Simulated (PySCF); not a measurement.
# C$_{6}$H$_{9}$FOSi$_{2}$: what the fields show

Input

```
{"job": {"kind": "nmr", "xc": "PBE0", "basis": "pcSseg-1"}, "charge": 0, "multiplicity": 1}
C      3.966385     0.141780     0.792951
C      2.619653     0.270504     0.290757
C      1.494462     0.373960    -0.130887
Si    -0.233960     0.566473    -0.731135
C     -1.396292     1.483823     0.487065
Si    -2.181413    -0.160007     1.064140
F     -1.538220    -0.587296     2.492951
C     -1.220845    -1.084553    -0.311646
C     -2.101256    -1.347218    -1.432722
O     -3.135183    -0.741025    -1.627798
H      4.549007    -0.505326     0.137787
H      4.441248     1.121498     0.837105
H      3.948046    -0.288279     1.793871
H     -0.274388     0.956062    -2.139991
H     -0.900784     2.058541     1.264605
H     -2.096083     2.149651    -0.008727
H     -3.602962    -0.350697     1.230099
H     -0.580427    -1.928912    -0.073238
H     -1.766791    -2.119728    -2.155273
```

Run with:

```sh
OMP_NUM_THREADS=1 python probes_run.py task.json out
```

Geometry: GFN2-xTB.

The calculation used PBE0/pcSseg-1, SCF density, gas phase, non-relativistic (PySCF 2.14.0).

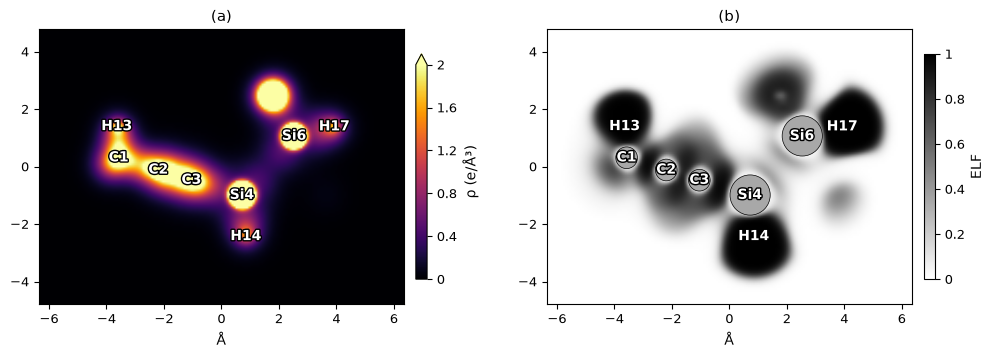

Figure 1. (a) electron density; (b) ELF on the plane of atoms C2, C1 and H13. Grey discs cover the atomic cores in the ELF map.

Read the bonding off the picture.

- The plane passes through C, Si and H nuclei.
- C–C (1.21 Å): ρ at the midpoint is about 2.7 e/Å³; the ELF peaks at about 0.85 between the atoms (a multiple bond).
- C–Si (1.84 Å): ρ is about 0.94 e/Å³ halfway; the ELF peaks at about 0.95 between the atoms, as expected for a covalent bond.
- C–H (1.09 Å): ρ at the midpoint is about 2 e/Å³; the ELF climbs to about 1 towards the hydrogen, as it does in any bond to H (an ordinary covalent bond to hydrogen).
- The ELF also peaks beside F7, away from the bonds: lone-pair regions.

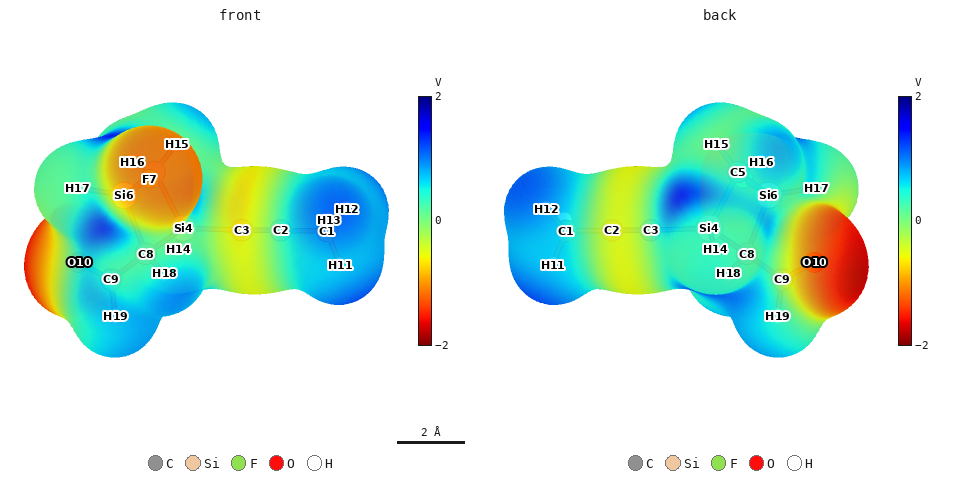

Figure 2. The molecular electrostatic potential painted on the density surface at 0.002 e/bohr³, seen from the front and from behind; red is negative and blue positive.

Which sites attract a positive test charge, and which a negative one?

A positive charge is drawn to the negative regions and a negative charge to the positive ones. The most negative region (about −1.8 V) lies over O10, the most positive (about +1.3 V) over Si4 and Si6. O10 is a likely acceptor of a hydrogen bond.

What dipole moment does the calculation give?

Its dipole moment is 3.76 D.

Cost: the PBE0/pcSseg-1 NMR shielding run behind this (19 atoms in its input) took 74 s on one thread of Arm Neoverse V1, with a peak memory of 1.1 GiB. The host was shared with other jobs, which can slow a run.
